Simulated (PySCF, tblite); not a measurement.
# C5H14SeSi: geometry, infrared bands and NMR shifts

What infrared bands and NMR shifts should C5H14SeSi (`CCCC[Se][SiH2]C`) show?

Programs: tblite 0.8.0 and PySCF 2.14.0, with density-fitted response routines of our own. Each step states its level of theory. These are calculated values for one molecule in the gas phase, unless marked as measured. Atoms are numbered from 0 throughout.

### Step 1. Starting geometry

21 atoms, charge 0, multiplicity 1; geometry from: force field or distance geometry start.

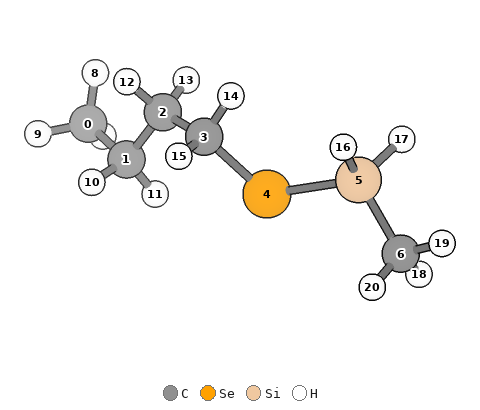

The starting geometry (carbon grey, selenium orange, silicon light orange, hydrogen white), atoms numbered.

### Step 2. Geometry optimisation with GFN2-xTB

What the job is given:

```
{"job": {"kind": "relax", "xc": "GFN2-xTB", "basis": "xTB"}, "charge": 0, "multiplicity": 1}
C     -3.742700    -0.252400    -0.429500
C     -2.383500    -0.641500     0.119200
C     -1.651600     0.642000     0.397000
C     -0.286200     0.509700     0.939300
Se     0.942500    -0.483100    -0.185800
Si     3.028800     0.432800    -0.148700
C      4.379500    -0.841600    -0.226900
H     -3.832300    -0.606400    -1.452500
H     -3.830800     0.866900    -0.392200
H     -4.558600    -0.682800     0.196100
H     -2.597000    -1.168500     1.087100
H     -1.875100    -1.309100    -0.596600
H     -2.274500     1.190800     1.184300
H     -1.719000     1.301400    -0.505900
H      0.144300     1.551300     0.991200
H     -0.254200     0.133900     2.001300
H      3.107600     1.250900     1.098700
H      3.280300     1.361200    -1.256500
H      4.442800    -1.337600    -1.200400
H      5.366200    -0.324500    -0.074700
H      4.304400    -1.576500     0.609700
```

Run with:

```sh
$ OMP_NUM_THREADS=1 python probes_run.py task.json out
```

One launch serves the whole session: the jobs run in the order shown.

Output:

```text
step      E/eV     max force
  0    -618.91165    2.648
  1    -619.17436    0.636
  2    -619.23941    0.615
  3    -619.28969    0.477
  4    -619.33064    0.398
  5    -619.35201    0.305
  6    -619.36748    0.284
  7    -619.37903    0.270
  8    -619.38900    0.259
  9    -619.39984    0.230
 10    -619.41165    0.251
 11    -619.42213    0.240
 12    -619.42994    0.207
 13    -619.43647    0.201
 14    -619.44334    0.218
 15    -619.44974    0.169
 16    -619.45471    0.139
 17    -619.45907    0.169
 18    -619.46390    0.188
 19    -619.46899    0.168
 20    -619.47337    0.156
 21    -619.47689    0.125
 22    -619.48054    0.182
 23    -619.48463    0.165
 24    -619.48789    0.119
 25    -619.48970    0.090
 26    -619.49089    0.078
 27    -619.49218    0.095
 28    -619.49357    0.083
 29    -619.49477    0.074
 30    -619.49576    0.072
 31    -619.49690    0.088
 32    -619.49850    0.108
 33    -619.50038    0.102
 34    -619.50205    0.113
 35    -619.50340    0.122
 36    -619.50475    0.113
 37    -619.50635    0.096
 38    -619.50813    0.094
 39    -619.50998    0.108
 40    -619.51221    0.114
 41    -619.51553    0.172
 42    -619.52065    0.206
 43    -619.52764    0.214
 44    -619.53621    0.291
 45    -619.54597    0.284
 46    -619.54050    0.625
 47    -619.55787    0.285
 48    -619.56231    0.138
 49    -619.56786    0.136
 50    -619.57380    0.156
 51    -619.57754    0.166
 52    -619.58292    0.129
 53    -619.58638    0.105
 54    -619.58898    0.125
 55    -619.59106    0.111
 56    -619.59284    0.085
 57    -619.59402    0.092
 58    -619.59489    0.069
 59    -619.59567    0.055
 60    -619.59668    0.058
 61    -619.59751    0.073
 62    -619.59893    0.099
 63    -619.60061    0.116
 64    -619.60238    0.087
 65    -619.60366    0.078
 66    -619.60459    0.082
 67    -619.60556    0.068
 68    -619.60673    0.092
 69    -619.60781    0.096
 70    -619.60854    0.070
 71    -619.60903    0.050
 72    -619.60947    0.046
 73    -619.60991    0.042
 74    -619.61024    0.036
 75    -619.61046    0.032
 76    -619.61069    0.030
 77    -619.61099    0.031
 78    -619.61126    0.037
 79    -619.61148    0.038
 80    -619.61170    0.041
 81    -619.61202    0.043
 82    -619.61251    0.051
 83    -619.61317    0.070
 84    -619.61387    0.076
 85    -619.61453    0.060
 86    -619.61511    0.056
 87    -619.61559    0.047
 88    -619.61594    0.037
 89    -619.61620    0.036
 90    -619.61643    0.035
 91    -619.61671    0.038
 92    -619.61700    0.039
 93    -619.61724    0.036
 94    -619.61743    0.036
 95    -619.61763    0.034
 96    -619.61789    0.039
 97    -619.61818    0.049
 98    -619.61844    0.040
 99    -619.61865    0.030
100    -619.61882    0.031
101    -619.61895    0.025
102    -619.61906    0.017
103    -619.61914    0.017
104    -619.61922    0.019
105    -619.61933    0.023
106    -619.61947    0.025
107    -619.61962    0.024
108    -619.61979    0.026
109    -619.61997    0.027
110    -619.62018    0.030
111    -619.62042    0.029
112    -619.62071    0.032
113    -619.62106    0.041
114    -619.62142    0.042
115    -619.62173    0.035
116    -619.62194    0.032
117    -619.62211    0.027
118    -619.62233    0.033
119    -619.62257    0.041
120    -619.62276    0.031
121    -619.62289    0.024
122    -619.62296    0.018
123    -619.62301    0.014
124    -619.62304    0.013
125    -619.62307    0.015
126    -619.62312    0.015
127    -619.62318    0.019
128    -619.62324    0.016
129    -619.62330    0.018
130    -619.62335    0.020
131    -619.62343    0.023
132    -619.62355    0.029
133    -619.62372    0.029
134    -619.62389    0.028
135    -619.62407    0.031
136    -619.62429    0.039
137    -619.62459    0.037
138    -619.62496    0.038
139    -619.62535    0.039
140    -619.62570    0.051
141    -619.62597    0.060
142    -619.62644    0.048
143    -619.62710    0.044
144    -619.62772    0.041
145    -619.62824    0.044
146    -619.62872    0.047
147    -619.62902    0.030
148    -619.62927    0.030
149    -619.62937    0.020
150    -619.62943    0.017
151    -619.62952    0.017
152    -619.62956    0.013
153    -619.62961    0.011
154    -619.62964    0.011
155    -619.62965    0.009
156    -619.62967    0.008
```

Step by step: (not every step is listed)

| step | energy from step 0 (eV) | largest force (eV/Å) |
| --- | --- | --- |
| 0 | 0.0000 | 2.6483 |
| 1 | -0.2627 | 0.6355 |
| 2 | -0.3278 | 0.6149 |
| 3 | -0.3780 | 0.4767 |
| 4 | -0.4190 | 0.3977 |
| 5 | -0.4404 | 0.3054 |
| 6 | -0.4558 | 0.2835 |
| 7 | -0.4674 | 0.2705 |
| 8 | -0.4774 | 0.2587 |
| 22 | -0.5689 | 0.1823 |
| 36 | -0.5931 | 0.1131 |
| 50 | -0.6621 | 0.1560 |
| 64 | -0.6907 | 0.0867 |
| 78 | -0.6996 | 0.0368 |
| 92 | -0.7053 | 0.0386 |
| 106 | -0.7078 | 0.0254 |
| 120 | -0.7111 | 0.0309 |
| 134 | -0.7122 | 0.0281 |
| 148 | -0.7176 | 0.0300 |
| 151 | -0.7179 | 0.0167 |
| 152 | -0.7179 | 0.0125 |
| 153 | -0.7180 | 0.0112 |
| 154 | -0.7180 | 0.0114 |
| 155 | -0.7180 | 0.0095 |
| 156 | -0.7180 | 0.0081 |

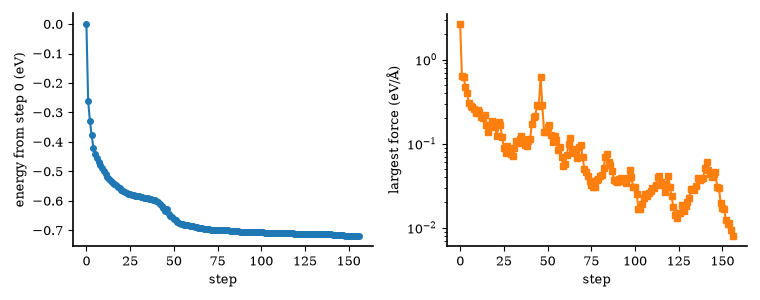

Energy and force, step by step.

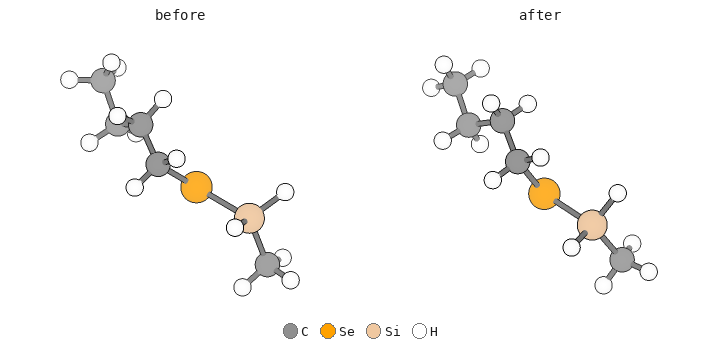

The geometry before (left) and after (right).

Distances of close pairs at the start and the end, largest changes first:

| bond | before (Å) | after (Å) | change (Å) |
| --- | --- | --- | --- |
| C2–H12 | 1.144 | 1.094 | -0.050 |
| C3–Se4 | 1.939 | 1.985 | +0.046 |
| C2–C3 | 1.475 | 1.518 | +0.043 |
| C6–H19 | 1.124 | 1.085 | -0.040 |
| C3–H14 | 1.128 | 1.091 | -0.037 |
| C3–H15 | 1.127 | 1.091 | -0.036 |
| C0–H8 | 1.123 | 1.088 | -0.035 |
| Si5–C6 | 1.859 | 1.891 | +0.032 |

The next job starts from the end point, and lists it.

### Step 3. Harmonic vibrations with GFN2-xTB

What the job is given:

```
{"job": {"kind": "ir", "xc": "GFN2-xTB", "basis": "xTB"}, "charge": 0, "multiplicity": 1}
C     -3.717796    -0.404845    -0.411833
C     -2.389495    -0.482107     0.327919
C     -1.559912     0.784101     0.141158
C     -0.201278     0.695822     0.811881
Se     0.948859    -0.703210    -0.001568
Si     2.955198     0.347452     0.276842
C      4.276560    -0.825483    -0.397005
H     -3.552149    -0.272189    -1.478725
H     -4.309748     0.433721    -0.049783
H     -4.289887    -1.317549    -0.264772
H     -2.569033    -0.643486     1.393563
H     -1.812420    -1.333970    -0.045364
H     -2.095598     1.640112     0.562954
H     -1.420903     0.970553    -0.926851
H      0.344723     1.634940     0.711907
H     -0.298190     0.447416     1.869864
H      3.142371     0.637584     1.701644
H      2.901135     1.611447    -0.464402
H      4.013756    -1.178496    -1.390392
H      5.239279    -0.329214    -0.456618
H      4.385610    -1.695654     0.243810
```

Output:

```text
mode    cm-1     km/mol
  1     -12.1      0.90
  2      37.1      0.26
  3      60.2      0.29
  4      83.6      0.21
  5      97.6      0.32
  6     114.2      0.06
  7     155.8      0.89
  8     219.2      0.93
  9     238.1      0.30
 10     271.2      0.86
 11     366.8     37.52
 12     441.8     42.26
 13     452.7      0.35
 14     538.4      3.11
 15     548.4      1.64
 16     655.0    345.20
 17     761.4    110.47
 18     771.9     11.21
 19     789.6    202.64
 20     813.3      7.49
 21     825.7     72.47
 22     834.8    279.59
 23     903.0      0.46
 24     932.1      5.09
 25    1045.8      0.86
 26    1053.6      3.10
 27    1090.7      0.06
 28    1118.7      1.81
 29    1186.1      0.57
 30    1215.9     26.92
 31    1249.1     25.89
 32    1277.3      2.09
 33    1302.2      0.28
 34    1364.4     13.60
 35    1368.0      0.45
 36    1415.9      0.92
 37    1435.1      3.07
 38    1473.6      0.36
 39    1475.9      0.57
 40    1478.0      1.94
 41    1485.4      0.20
 42    1503.9      3.09
 43    1505.4      2.34
 44    2220.1    370.20
 45    2235.9    178.78
 46    2940.3      3.57
 47    2952.1     88.48
 48    2957.3      7.24
 49    2964.5     33.18
 50    2967.8      3.97
 51    2977.0     72.53
 52    3025.7     53.10
 53    3034.8     43.48
 54    3035.6     21.38
 55    3039.3     19.36
 56    3042.0     30.67
 57    3052.8     21.86
```

The strongest bands and the atoms that carry them (share of the mass-weighted mode):

| cm⁻¹ | km/mol | atoms |
| --- | --- | --- |
| 655 | 345.2 | H17 47 %, H16 39 % |
| 761 | 110.5 | C6 41 %, Si5 24 %, H16 11 %, H17 11 % |
| 790 | 202.6 | H16 38 %, H17 36 %, Si5 15 % |
| 835 | 279.6 | H19 40 %, H18 21 %, C6 16 % |
| 2220 | 370.2 | H17 57 %, H16 39 % |
| 2236 | 178.8 | H16 58 %, H17 40 % |
| 2952 | 88.5 | H11 56 %, H12 29 % |
| 2977 | 72.5 | H10 51 %, H13 30 % |

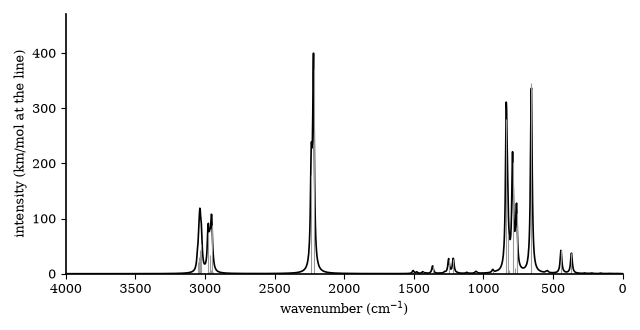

The infrared spectrum from these modes, unscaled. Lines are broadened to a width of 14 cm⁻¹ (Lorentzian).

### Step 4. Nuclear shieldings: PBE0/pcSseg-1

The job, as its differences from that of step 3:

```diff
@@ -1,2 +1,2 @@
-{"job": {"kind": "ir", "xc": "GFN2-xTB", "basis": "xTB"}, "charge": 0, "multiplicity": 1}
+{"job": {"kind": "nmr", "xc": "PBE0", "basis": "pcSseg-1"}, "charge": 0, "multiplicity": 1}
 C     -3.717796    -0.404845    -0.411833
```

Method: GIAO PBE0/pcSseg-1 NMR shielding, non-relativistic, gas phase.

Output:

```text
coarse grid: 74256 points
cycle   1  E = -2889.0331616821  dE = -6.800e-01  |g| = 7.698e-01  |ddm| = 4.009e+00
cycle   2  E = -2889.0280015863  dE =  5.160e-03  |g| = 5.768e-01  |ddm| = 8.222e-01
cycle   3  E = -2889.0887810233  dE = -6.078e-02  |g| = 1.365e-01  |ddm| = 5.342e-01
cycle   4  E = -2889.0935966304  dE = -4.816e-03  |g| = 2.449e-02  |ddm| = 1.407e-01
cycle   5  E = -2889.0937046622  dE = -1.080e-04  |g| = 7.955e-03  |ddm| = 2.749e-02
cycle   6  E = -2889.0937211780  dE = -1.652e-05  |g| = 1.680e-03  |ddm| = 8.358e-03
cycle   7  E = -2889.0937217553  dE = -5.772e-07  |g| = 5.199e-04  |ddm| = 1.735e-03
final grid: 156248 points
cycle   8  E = -2889.0937015064  dE = -4.733e-08  |g| = 6.436e-04  |ddm| = 1.996e-03
cycle   9  E = -2889.0937014161  dE =  9.024e-08  |g| = 8.864e-04  |ddm| = 1.275e-03
cycle  10  E = -2889.0937016065  dE = -1.904e-07  |g| = 7.000e-05  |ddm| = 7.728e-04
cycle  11  E = -2889.0937016077  dE = -1.216e-09  |g| = 1.108e-05  |ddm| = 6.815e-05
cycle  12  E = -2889.0937016078  dE = -3.001e-11  |g| = 2.625e-06  |ddm| = 1.273e-05
converged SCF energy = -2889.0937016078

GIAO shielding tensors (ppm)
atom      isotropic    diamagn.    paramagn.     s11        s22        s33       span
  0 C      170.182     243.891     -73.709    158.626    163.591    188.329     29.703
  1 C      160.410     249.018     -88.608    147.182    163.059    170.990     23.809
  2 C      148.845     250.187    -101.342    138.840    142.827    164.867     26.026
  3 C      153.931     250.823     -96.892    127.072    162.802    171.919     44.847
  4 Se    2028.946    3005.125    -976.179   1571.920   1840.873   2674.046   1102.127
  5 Si     374.919     882.130    -507.210    333.599    361.835    429.324     95.725
  6 C      193.218     252.563     -59.345    189.336    190.608    199.711     10.375
  7 H       30.823      28.769       2.055     26.246     29.495     36.729     10.483
  8 H       30.776      27.294       3.482     26.363     28.679     37.286     10.923
  9 H       30.426      26.510       3.916     25.580     27.617     38.081     12.501
 10 H       30.600      31.960      -1.359     25.341     30.729     35.731     10.390
 11 H       29.979      33.463      -3.483     23.056     31.414     35.467     12.411
 12 H       29.895      32.339      -2.444     24.332     29.170     36.183     11.851
 13 H       30.301      33.884      -3.583     25.525     31.111     34.267      8.742
 14 H       29.198      33.911      -4.713     21.155     30.378     36.061     14.906
 15 H       28.937      33.404      -4.467     22.441     28.231     36.138     13.697
 16 H       26.765      30.432      -3.667     22.410     25.253     32.631     10.221
 17 H       26.720      30.991      -4.272     22.152     25.471     32.537     10.384
 18 H       31.258      31.460      -0.202     25.841     30.380     37.555     11.715
 19 H       31.365      25.982       5.383     26.295     27.592     40.209     13.914
 20 H       31.211      29.669       1.542     26.171     29.245     38.218     12.047
```

Wall time 55 s (1 thread of Arm Neoverse V1, shared host); peak memory 1.1 GiB.

The references, computed at this level on geometries of the same kind, shield at (ppm): 1H TMS 31.72, 13C TMS 186.9, 29Si TMS 349.2, 77Se Me2Se 1758. Their shielding less the atom's gives the shift. The references are single molecules in the gas phase. Atoms listed in one row are averaged.

| atoms | environment | σ (ppm) | δ (ppm) |
| --- | --- | --- | --- |
| C2 | sp3 CH2 | 148.8 | 38.1 |
| C3 | sp3 CH2 bonded to Se | 153.9 | 33.0 |
| C1 | sp3 CH2 | 160.4 | 26.5 |
| C0 | methyl carbon | 170.2 | 16.7 |
| C6 | methyl carbon bonded to Si | 193.2 | -6.3 |
| H16, H17 | hydrogen on a silicon bonded to C, Se | 26.74 | 4.97 |
| H14, H15 | hydrogen on an sp3 CH2 bonded to Se | 29.07 | 2.65 |
| H12, H13 | hydrogen on an sp3 CH2 | 30.10 | 1.62 |
| H10, H11 | hydrogen on an sp3 CH2 | 30.29 | 1.43 |
| H7, H8, H9 | hydrogen on a methyl carbon | 30.68 | 1.04 |
| H18, H19, H20 | hydrogen on a methyl carbon bonded to Si | 31.28 | 0.44 |
| Se4 | selenium bonded to C, Si | 2029 | -271 |
| Si5 | silicon bonded to C, Se, 2 H | 374.9 | -25.8 |

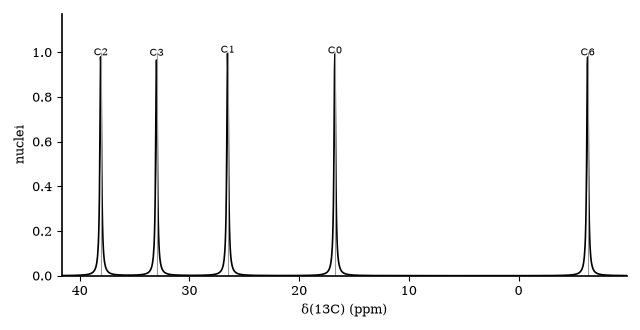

13C lines at the computed shifts, without couplings. Lines are broadened to a width of 0.18 ppm (Lorentzian).

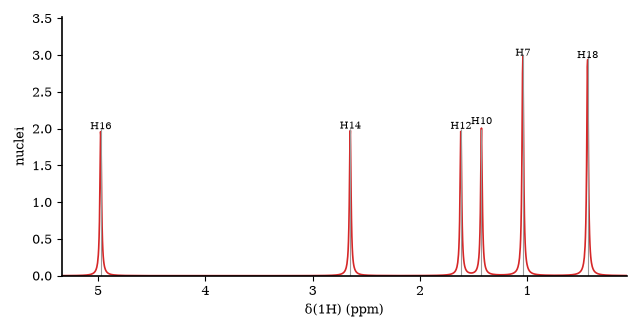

1H lines at the computed shifts, without couplings. Lines are broadened to a width of 0.02 ppm (Lorentzian).

The run also stored atomic charges by several schemes (e):

| atoms | Mulliken | IAO | Hirshfeld | ESP fit |
| --- | --- | --- | --- | --- |
| C0 | -0.26 | -0.42 | -0.12 | -0.48 |
| C1 | -0.29 | -0.25 | -0.07 | 0.14 |
| C2 | -0.22 | -0.25 | -0.07 | 0.24 |
| C3 | -0.27 | -0.34 | -0.07 | -0.61 |
| Se4 | -0.40 | -0.15 | -0.06 | -0.30 |
| Si5 | 0.64 | 0.65 | 0.30 | 0.57 |
| C6 | -0.63 | -0.71 | -0.21 | -0.56 |

ESP fit charges:

C0 -0.48; C1 0.14; C2 0.24; C3 -0.61; Se4 -0.30; Si5 0.57; C6 -0.56; H7 0.12; H8 0.11; H9 0.12; H10 0.00; H11 0.05; H12 -0.01; H13 0.00; H14 0.21; H15 0.20; H16 -0.13; H17 -0.13; H18 0.16; H19 0.14; H20 0.15

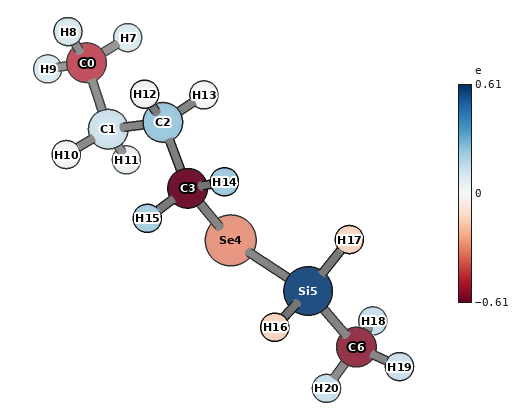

ESP fit charges, as colours on the atoms.

Mayer bond orders: C0–C1 1.07, C1–C2 1.02, C2–C3 1.04, C3–Se4 1.00, Se4–Si5 0.95, Si5–C6 0.97.

### Step 5. Results

| quantity | value |
| --- | --- |
| strongest single infrared mode (GFN2-xTB) | 2220 cm⁻¹, 370 km/mol |
| zero-point energy (GFN2-xTB) | 109.2 kcal/mol |
| 13C shifts against TMS (PBE0/pcSseg-1) | 38.1, 33.0, 26.5, 16.7, -6.3 ppm |
| 1H shifts against TMS (PBE0/pcSseg-1, means over atoms taken as alike) | 4.97, 2.65, 1.62, 1.43, 1.04, 0.44 ppm |
| 77Se shifts against Me2Se (PBE0/pcSseg-1) | -271 ppm |
| 29Si shifts against TMS (PBE0/pcSseg-1) | -25.8 ppm |

What this shows: Over 156 steps the energy fell by 0.718 eV; of the close pairs, C2–H12 changed most, 1.144 to 1.094 Å. The lowest mode is slightly imaginary (12i cm⁻¹), a soft motion within the noise of the Hessian, so the minimum is not strictly shown. The strongest single mode, at 2220 cm⁻¹, moves mainly H17 and H16. Unscaled tight-binding wavenumbers are off by several per cent, some by more. Its intensities can rank the bands wrongly. At PBE0/pcSseg-1: The widest tensor belongs to Se4: span 1102 ppm, with a paramagnetic part of -976 ppm. Spin-orbit coupling is left out, which matters for shieldings and couplings at and beside the heavy atoms.
